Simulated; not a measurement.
**Run report: GaH3O, molecular dynamics (part 1 of 3)**

GaH3O, computed with RKS B3LYP-D4/def2-SVP.

It belongs to a series of runs on one base structure; here: dynamics from the highest image of the converged band. Figures and captions count atoms from 1; the log counts them from 0 in places.

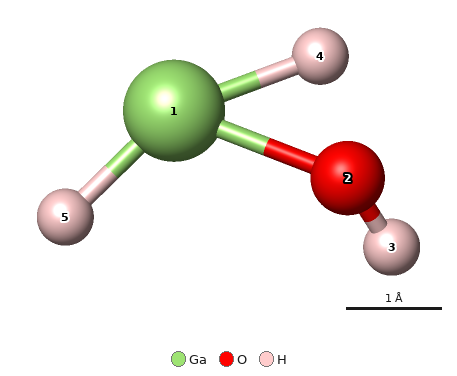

The starting structure (ball-and-stick view, seen on its broad side; atoms are numbered from 1 in the order of the input). Sticks mark near contacts. Bond lengths as drawn: Ga–H 1.60 to 1.65 Å, Ga–O 1.99 Å and H–O 0.98 Å.

**The input**
```yaml
crystal:
  periodic: [false, false, false]
  atoms:
    - { symbol: Ga, position_ang: [0.226732, 0.115995, -0.455139] }
    - { symbol: O, position_ang: [0.870879, 0.150768, 1.43216] }
    - { symbol: H, position_ang: [0.641994, -0.463054, 2.154755] }
    - { symbol: H, position_ang: [1.673257, -0.159852, 0.295707] }
    - { symbol: H, position_ang: [-1.367563, 0.074742, -0.599081] }
basis:
  gaussian: { orbitals: def2-SVP }
hamiltonian:
  xc: b3lyp
  dispersion: d4
md:
  timestep: 0.5
  n_steps: 200
  ensemble: nve
  temperature: 100.0
  initial_velocities: maxwell_boltzmann
  seed: 2096
```

Command:
```bash
dft run input.yaml --threads 1 --pin off --max-ram 2048MiB --backend cpu --events-out ev --progress --plain --runs-dir out
```

**What the program printed**
```
Engine: dft, aarch64-unknown-linux-gnu
Functional definition: B3LYP
  parameter a0 = 0.2
  parameter ax = 0.72
  parameter ac = 0.81
  exchange = (1 - a0 - ax)*slater_x + ax*b88_x + a0*exact_x
  correlation = (1 - ac)*vwn_rpa_c + ac*lyp_c
646 factors; integrals over basis functions are off by at most 2.7e-4 eV
mean field evaluation 1: about -54457.8191 eV, gradient 6.0e1 eV
mean field evaluation 2: about -54365.7508 eV, gradient 1.9e2 eV
mean field evaluation 4: about -54464.3929 eV, gradient 1.2e1 eV
mean field evaluation 8: about -54464.7203 eV, gradient 3.0e-1 eV
mean field -54464.72057892 eV, -2001.5415637616 hartree, gradient 3.1e-5 eV, S^2 0.000000; 0 other end points of the search recorded, 0 dependent functions left out
the calculation of the forces begins
reference -54464.72078401 eV, -2001.5415712986 hartree; 21, 21 occupied and 40, 40 virtual orbitals, 646 factors
md step     0: t =     0.00 fs  T =   100.0 K  F+E_penalty+E_count = -54464.80625186 eV  E_kin = 0.038778 eV  conserved = -54464.76747386 eV  (25 SCF iters)
these checks for a lower state are left out or cut short: starts, cluster_reference, orbital_swaps, neighbouring_geometries, increment
646 factors; integrals over basis functions are off by at most 2.7e-4 eV
mean field evaluation 16: about -54464.7143 eV, gradient 5.3e-1 eV
mean field -54464.71906094 eV, -2001.5415079770 hartree, gradient 6.8e-5 eV, S^2 0.000000; 0 other end points of the search recorded, 0 dependent functions left out
the calculation of the forces begins
reference -54464.71926636 eV, -2001.5415155262 hartree; 21, 21 occupied and 40, 40 virtual orbitals, 646 factors
md step     1: t =     0.50 fs  T =    96.2 K  F+E_penalty+E_count = -54464.80471645 eV  E_kin = 0.037287 eV  conserved = -54464.76742919 eV  (27 SCF iters)
[... from here on the SCF iterations and repeated set-up lines of each step are left out, up to the last step ...]
md step     2: t =     1.00 fs  T =    86.1 K  F+E_penalty+E_count = -54464.80071332 eV  E_kin = 0.033374 eV  conserved = -54464.76733959 eV  (27 SCF iters)
md step     3: t =     1.50 fs  T =    73.2 K  F+E_penalty+E_count = -54464.79561976 eV  E_kin = 0.028378 eV  conserved = -54464.76724148 eV  (27 SCF iters)
md step     4: t =     2.00 fs  T =    61.3 K  F+E_penalty+E_count = -54464.79095730 eV  E_kin = 0.023787 eV  conserved = -54464.76717012 eV  (24 SCF iters)
md step     5: t =     2.50 fs  T =    53.4 K  F+E_penalty+E_count = -54464.78784109 eV  E_kin = 0.020694 eV  conserved = -54464.76714688 eV  (24 SCF iters)
md step     6: t =     3.00 fs  T =    50.2 K  F+E_penalty+E_count = -54464.78663894 eV  E_kin = 0.019464 eV  conserved = -54464.76717524 eV  (24 SCF iters)
md step     7: t =     3.50 fs  T =    50.7 K  F+E_penalty+E_count = -54464.78690975 eV  E_kin = 0.019668 eV  conserved = -54464.76724149 eV  (23 SCF iters)
md step     8: t =     4.00 fs  T =    52.4 K  F+E_penalty+E_count = -54464.78762804 eV  E_kin = 0.020312 eV  conserved = -54464.76731653 eV  (25 SCF iters)
md step     9: t =     4.50 fs  T =    52.3 K  F+E_penalty+E_count = -54464.78764847 eV  E_kin = 0.020285 eV  conserved = -54464.76736387 eV  (27 SCF iters)
md step    10: t =     5.00 fs  T =    48.8 K  F+E_penalty+E_count = -54464.78627540 eV  E_kin = 0.018921 eV  conserved = -54464.76735429 eV  (27 SCF iters)
md step    11: t =     5.50 fs  T =    42.3 K  F+E_penalty+E_count = -54464.78370249 eV  E_kin = 0.016418 eV  conserved = -54464.76728409 eV  (25 SCF iters)
md step    12: t =     6.00 fs  T =    35.7 K  F+E_penalty+E_count = -54464.78104715 eV  E_kin = 0.013862 eV  conserved = -54464.76718543 eV  (24 SCF iters)
md step    13: t =     6.50 fs  T =    32.8 K  F+E_penalty+E_count = -54464.77984062 eV  E_kin = 0.012726 eV  conserved = -54464.76711475 eV  (25 SCF iters)
md step    14: t =     7.00 fs  T =    36.2 K  F+E_penalty+E_count = -54464.78116582 eV  E_kin = 0.014047 eV  conserved = -54464.76711901 eV  (24 SCF iters)
md step    15: t =     7.50 fs  T =    45.8 K  F+E_penalty+E_count = -54464.78495063 eV  E_kin = 0.017748 eV  conserved = -54464.76720245 eV  (24 SCF iters)
md step    16: t =     8.00 fs  T =    58.2 K  F+E_penalty+E_count = -54464.78990417 eV  E_kin = 0.022581 eV  conserved = -54464.76732333 eV  (23 SCF iters)
md step    17: t =     8.50 fs  T =    68.9 K  F+E_penalty+E_count = -54464.79415061 eV  E_kin = 0.026729 eV  conserved = -54464.76742167 eV  (26 SCF iters)
md step    18: t =     9.00 fs  T =    74.0 K  F+E_penalty+E_count = -54464.79614110 eV  E_kin = 0.028686 eV  conserved = -54464.76745558 eV  (26 SCF iters)
md step    19: t =     9.50 fs  T =    71.9 K  F+E_penalty+E_count = -54464.79530283 eV  E_kin = 0.027882 eV  conserved = -54464.76742103 eV  (26 SCF iters)
md step    20: t =    10.00 fs  T =    64.0 K  F+E_penalty+E_count = -54464.79214056 eV  E_kin = 0.024799 eV  conserved = -54464.76734146 eV  (26 SCF iters)
md step    21: t =    10.50 fs  T =    53.2 K  F+E_penalty+E_count = -54464.78788111 eV  E_kin = 0.020628 eV  conserved = -54464.76725297 eV  (23 SCF iters)
md step    22: t =    11.00 fs  T =    43.1 K  F+E_penalty+E_count = -54464.78391098 eV  E_kin = 0.016723 eV  conserved = -54464.76718794 eV  (24 SCF iters)
md step    23: t =    11.50 fs  T =    36.3 K  F+E_penalty+E_count = -54464.78125976 eV  E_kin = 0.014094 eV  conserved = -54464.76716605 eV  (24 SCF iters)
md step    24: t =    12.00 fs  T =    33.8 K  F+E_penalty+E_count = -54464.78028149 eV  E_kin = 0.013091 eV  conserved = -54464.76719072 eV  (24 SCF iters)
md step    25: t =    12.50 fs  T =    34.4 K  F+E_penalty+E_count = -54464.78059855 eV  E_kin = 0.013350 eV  conserved = -54464.76724869 eV  (24 SCF iters)
md step    26: t =    13.00 fs  T =    36.1 K  F+E_penalty+E_count = -54464.78131515 eV  E_kin = 0.014002 eV  conserved = -54464.76731310 eV  (25 SCF iters)
md step    27: t =    13.50 fs  T =    36.4 K  F+E_penalty+E_count = -54464.78145056 eV  E_kin = 0.014100 eV  conserved = -54464.76735031 eV  (25 SCF iters)
md step    28: t =    14.00 fs  T =    33.9 K  F+E_penalty+E_count = -54464.78046541 eV  E_kin = 0.013132 eV  conserved = -54464.76733374 eV  (27 SCF iters)
md step    29: t =    14.50 fs  T =    29.4 K  F+E_penalty+E_count = -54464.77865653 eV  E_kin = 0.011394 eV  conserved = -54464.76726207 eV  (25 SCF iters)
md step    30: t =    15.00 fs  T =    25.8 K  F+E_penalty+E_count = -54464.77715748 eV  E_kin = 0.009990 eV  conserved = -54464.76716784 eV  (23 SCF iters)
md step    31: t =    15.50 fs  T =    26.6 K  F+E_penalty+E_count = -54464.77742390 eV  E_kin = 0.010319 eV  conserved = -54464.76710537 eV  (24 SCF iters)
md step    32: t =    16.00 fs  T =    34.3 K  F+E_penalty+E_count = -54464.78040422 eV  E_kin = 0.013286 eV  conserved = -54464.76711827 eV  (25 SCF iters)
md step    33: t =    16.50 fs  T =    48.2 K  F+E_penalty+E_count = -54464.78589078 eV  E_kin = 0.018684 eV  conserved = -54464.76720661 eV  (24 SCF iters)
md step    34: t =    17.00 fs  T =    65.0 K  F+E_penalty+E_count = -54464.79251539 eV  E_kin = 0.025189 eV  conserved = -54464.76732627 eV  (27 SCF iters)
md step    35: t =    17.50 fs  T =    79.9 K  F+E_penalty+E_count = -54464.79841591 eV  E_kin = 0.030998 eV  conserved = -54464.76741763 eV  (26 SCF iters)
md step    36: t =    18.00 fs  T =    89.5 K  F+E_penalty+E_count = -54464.80214713 eV  E_kin = 0.034706 eV  conserved = -54464.76744086 eV  (26 SCF iters)
md step    37: t =    18.50 fs  T =    92.6 K  F+E_penalty+E_count = -54464.80330522 eV  E_kin = 0.035913 eV  conserved = -54464.76739200 eV  (26 SCF iters)
md step    38: t =    19.00 fs  T =    91.1 K  F+E_penalty+E_count = -54464.80260816 eV  E_kin = 0.035311 eV  conserved = -54464.76729705 eV  (26 SCF iters)
md step    39: t =    19.50 fs  T =    88.5 K  F+E_penalty+E_count = -54464.80151593 eV  E_kin = 0.034322 eV  conserved = -54464.76719373 eV  (27 SCF iters)
md step    40: t =    20.00 fs  T =    89.1 K  F+E_penalty+E_count = -54464.80165251 eV  E_kin = 0.034539 eV  conserved = -54464.76711303 eV  (27 SCF iters)
md step    41: t =    20.50 fs  T =    96.0 K  F+E_penalty+E_count = -54464.80428843 eV  E_kin = 0.037213 eV  conserved = -54464.76707546 eV  (24 SCF iters)
md step    42: t =    21.00 fs  T =   110.7 K  F+E_penalty+E_count = -54464.81002127 eV  E_kin = 0.042938 eV  conserved = -54464.76708353 eV  (26 SCF iters)
md step    43: t =    21.50 fs  T =   133.1 K  F+E_penalty+E_count = -54464.81873609 eV  E_kin = 0.051613 eV  conserved = -54464.76712291 eV  (26 SCF iters)
md step    44: t =    22.00 fs  T =   161.6 K  F+E_penalty+E_count = -54464.82984460 eV  E_kin = 0.062681 eV  conserved = -54464.76716343 eV  (26 SCF iters)
md step    45: t =    22.50 fs  T =   194.9 K  F+E_penalty+E_count = -54464.84276036 eV  E_kin = 0.075592 eV  conserved = -54464.76716885 eV  (25 SCF iters)
md step    46: t =    23.00 fs  T =   233.0 K  F+E_penalty+E_count = -54464.85746930 eV  E_kin = 0.090359 eV  conserved = -54464.76711051 eV  (25 SCF iters)
md step    47: t =    23.50 fs  T =   278.4 K  F+E_penalty+E_count = -54464.87496328 eV  E_kin = 0.107977 eV  conserved = -54464.76698601 eV  (25 SCF iters)
md step    48: t =    24.00 fs  T =   336.3 K  F+E_penalty+E_count = -54464.89725820 eV  E_kin = 0.130429 eV  conserved = -54464.76682953 eV  (26 SCF iters)
md step    49: t =    24.50 fs  T =   413.0 K  F+E_penalty+E_count = -54464.92685764 eV  E_kin = 0.160158 eV  conserved = -54464.76670002 eV  (27 SCF iters, 3 dispersion substeps)
md step    50: t =    25.00 fs  T =   513.7 K  F+E_penalty+E_count = -54464.96585823 eV  E_kin = 0.199211 eV  conserved = -54464.76664756 eV  (26 SCF iters, 3 dispersion substeps)
md step    51: t =    25.50 fs  T =   640.9 K  F+E_penalty+E_count = -54465.01520672 eV  E_kin = 0.248527 eV  conserved = -54464.76667943 eV  (26 SCF iters, 3 dispersion substeps)
md step    52: t =    26.00 fs  T =   793.9 K  F+E_penalty+E_count = -54465.07459533 eV  E_kin = 0.307840 eV  conserved = -54464.76675524 eV  (25 SCF iters, 3 dispersion substeps)
md step    53: t =    26.50 fs  T =   970.2 K  F+E_penalty+E_count = -54465.14305519 eV  E_kin = 0.376230 eV  conserved = -54464.76682475 eV  (25 SCF iters, 3 dispersion substeps)
md step    54: t =    27.00 fs  T =  1168.0 K  F+E_penalty+E_count = -54465.21978267 eV  E_kin = 0.452931 eV  conserved = -54464.76685148 eV  (26 SCF iters, 3 dispersion substeps)
md step    55: t =    27.50 fs  T =  1387.0 K  F+E_penalty+E_count = -54465.30469403 eV  E_kin = 0.537856 eV  conserved = -54464.76683784 eV  (27 SCF iters, 3 dispersion substeps)
md step    56: t =    28.00 fs  T =  1628.7 K  F+E_penalty+E_count = -54465.39840951 eV  E_kin = 0.631593 eV  conserved = -54464.76681610 eV  (26 SCF iters, 3 dispersion substeps)
md step    57: t =    28.50 fs  T =  1895.3 K  F+E_penalty+E_count = -54465.50177019 eV  E_kin = 0.734942 eV  conserved = -54464.76682864 eV  (26 SCF iters, 3 dispersion substeps)
md step    58: t =    29.00 fs  T =  2187.5 K  F+E_penalty+E_count = -54465.61517407 eV  E_kin = 0.848263 eV  conserved = -54464.76691062 eV  (26 SCF iters, 3 dispersion substeps)
md step    59: t =    29.50 fs  T =  2503.8 K  F+E_penalty+E_count = -54465.73800687 eV  E_kin = 0.970927 eV  conserved = -54464.76707990 eV  (25 SCF iters, 3 dispersion substeps)
md step    60: t =    30.00 fs  T =  2839.3 K  F+E_penalty+E_count = -54465.86833835 eV  E_kin = 1.101007 eV  conserved = -54464.76733148 eV  (25 SCF iters, 3 dispersion substeps)
md step    61: t =    30.50 fs  T =  3185.7 K  F+E_penalty+E_count = -54466.00297721 eV  E_kin = 1.235339 eV  conserved = -54464.76763777 eV  (25 SCF iters, 3 dispersion substeps)
md step    62: t =    31.00 fs  T =  3532.8 K  F+E_penalty+E_count = -54466.13788508 eV  E_kin = 1.369932 eV  conserved = -54464.76795316 eV  (26 SCF iters, 3 dispersion substeps)
md step    63: t =    31.50 fs  T =  3869.8 K  F+E_penalty+E_count = -54466.26886757 eV  E_kin = 1.500643 eV  conserved = -54464.76822437 eV  (25 SCF iters, 3 dispersion substeps)
md step    64: t =    32.00 fs  T =  4187.8 K  F+E_penalty+E_count = -54466.39235709 eV  E_kin = 1.623938 eV  conserved = -54464.76841929 eV  (25 SCF iters, 3 dispersion substeps)
md step    65: t =    32.50 fs  T =  4480.3 K  F+E_penalty+E_count = -54466.50591152 eV  E_kin = 1.737375 eV  conserved = -54464.76853697 eV  (25 SCF iters, 3 dispersion substeps)
md step    66: t =    33.00 fs  T =  4743.8 K  F+E_penalty+E_count = -54466.60818345 eV  E_kin = 1.839565 eV  conserved = -54464.76861866 eV  (25 SCF iters, 3 dispersion substeps)
md step    67: t =    33.50 fs  T =  4976.0 K  F+E_penalty+E_count = -54466.69830540 eV  E_kin = 1.929585 eV  conserved = -54464.76872041 eV  (25 SCF iters, 3 dispersion substeps)
md step    68: t =    34.00 fs  T =  5173.6 K  F+E_penalty+E_count = -54466.77507270 eV  E_kin = 2.006203 eV  conserved = -54464.76886962 eV  (25 SCF iters, 3 dispersion substeps)
md step    69: t =    34.50 fs  T =  5331.7 K  F+E_penalty+E_count = -54466.83655817 eV  E_kin = 2.067519 eV  conserved = -54464.76903962 eV  (25 SCF iters, 3 dispersion substeps)
md step    70: t =    35.00 fs  T =  5444.7 K  F+E_penalty+E_count = -54466.88052938 eV  E_kin = 2.111364 eV  conserved = -54464.76916497 eV  (25 SCF iters, 3 dispersion substeps)
md step    71: t =    35.50 fs  T =  5508.9 K  F+E_penalty+E_count = -54466.90542492 eV  E_kin = 2.136237 eV  conserved = -54464.76918823 eV  (23 SCF iters, 3 dispersion substeps)
md step    72: t =    36.00 fs  T =  5524.1 K  F+E_penalty+E_count = -54466.91122476 eV  E_kin = 2.142133 eV  conserved = -54464.76909171 eV  (22 SCF iters, 3 dispersion substeps)
md step    73: t =    36.50 fs  T =  5494.9 K  F+E_penalty+E_count = -54466.89971384 eV  E_kin = 2.130810 eV  conserved = -54464.76890361 eV  (23 SCF iters, 3 dispersion substeps)
md step    74: t =    37.00 fs  T =  5429.3 K  F+E_penalty+E_count = -54466.87406131 eV  E_kin = 2.105386 eV  conserved = -54464.76867517 eV  (27 SCF iters, 3 dispersion substeps)
md step    75: t =    37.50 fs  T =  5336.9 K  F+E_penalty+E_count = -54466.83801695 eV  E_kin = 2.069558 eV  conserved = -54464.76845930 eV  (27 SCF iters, 3 dispersion substeps)
md step    76: t =    38.00 fs  T =  5226.6 K  F+E_penalty+E_count = -54466.79506495 eV  E_kin = 2.026769 eV  conserved = -54464.76829561 eV  (27 SCF iters, 3 dispersion substeps)
md step    77: t =    38.50 fs  T =  5104.9 K  F+E_penalty+E_count = -54466.74779698 eV  E_kin = 1.979595 eV  conserved = -54464.76820199 eV  (27 SCF iters, 3 dispersion substeps)
md step    78: t =    39.00 fs  T =  4975.7 K  F+E_penalty+E_count = -54466.69763369 eV  E_kin = 1.929464 eV  conserved = -54464.76816956 eV  (26 SCF iters, 3 dispersion substeps)
md step    79: t =    39.50 fs  T =  4839.8 K  F+E_penalty+E_count = -54466.64493969 eV  E_kin = 1.876769 eV  conserved = -54464.76817019 eV  (26 SCF iters, 3 dispersion substeps)
md step    80: t =    40.00 fs  T =  4696.8 K  F+E_penalty+E_count = -54466.58948334 eV  E_kin = 1.821319 eV  conserved = -54464.76816407 eV  (27 SCF iters, 3 dispersion substeps)
md step    81: t =    40.50 fs  T =  4546.3 K  F+E_penalty+E_count = -54466.53109436 eV  E_kin = 1.762980 eV  conserved = -54464.76811399 eV  (27 SCF iters, 3 dispersion substeps)
md step    82: t =    41.00 fs  T =  4389.7 K  F+E_penalty+E_count = -54466.47026239 eV  E_kin = 1.702255 eV  conserved = -54464.76800739 eV  (27 SCF iters, 3 dispersion substeps)
md step    83: t =    41.50 fs  T =  4230.4 K  F+E_penalty+E_count = -54466.40834716 eV  E_kin = 1.640475 eV  conserved = -54464.76787180 eV  (25 SCF iters, 3 dispersion substeps)
md step    84: t =    42.00 fs  T =  4073.0 K  F+E_penalty+E_count = -54466.34718722 eV  E_kin = 1.579422 eV  conserved = -54464.76776526 eV  (27 SCF iters, 3 dispersion substeps)
md step    85: t =    42.50 fs  T =  3921.1 K  F+E_penalty+E_count = -54466.28826023 eV  E_kin = 1.520520 eV  conserved = -54464.76774030 eV  (27 SCF iters, 3 dispersion substeps)
md step    86: t =    43.00 fs  T =  3775.7 K  F+E_penalty+E_count = -54466.23192938 eV  E_kin = 1.464125 eV  conserved = -54464.76780409 eV  (27 SCF iters, 3 dispersion substeps)
md step    87: t =    43.50 fs  T =  3634.6 K  F+E_penalty+E_count = -54466.17734538 eV  E_kin = 1.409434 eV  conserved = -54464.76791101 eV  (27 SCF iters, 3 dispersion substeps)
md step    88: t =    44.00 fs  T =  3494.6 K  F+E_penalty+E_count = -54466.12311229 eV  E_kin = 1.355119 eV  conserved = -54464.76799347 eV  (27 SCF iters, 3 dispersion substeps)
md step    89: t =    44.50 fs  T =  3353.1 K  F+E_penalty+E_count = -54466.06827210 eV  E_kin = 1.300267 eV  conserved = -54464.76800465 eV  (24 SCF iters, 3 dispersion substeps)
md step    90: t =    45.00 fs  T =  3210.7 K  F+E_penalty+E_count = -54466.01299308 eV  E_kin = 1.245058 eV  conserved = -54464.76793495 eV  (24 SCF iters, 3 dispersion substeps)
md step    91: t =    45.50 fs  T =  3070.9 K  F+E_penalty+E_count = -54465.95865929 eV  E_kin = 1.190846 eV  conserved = -54464.76781369 eV  (24 SCF iters, 3 dispersion substeps)
md step    92: t =    46.00 fs  T =  2939.1 K  F+E_penalty+E_count = -54465.90741767 eV  E_kin = 1.139736 eV  conserved = -54464.76768207 eV  (24 SCF iters, 3 dispersion substeps)
```

Cost: the B3LYP-D4/def2-SVP dynamics run behind this (5 atoms in its input) needed 5.1 min (wall time) on one thread of Arm Neoverse V1, with a peak memory of 0.11 GiB. The host was shared, so the time is rough. The program was a development build.
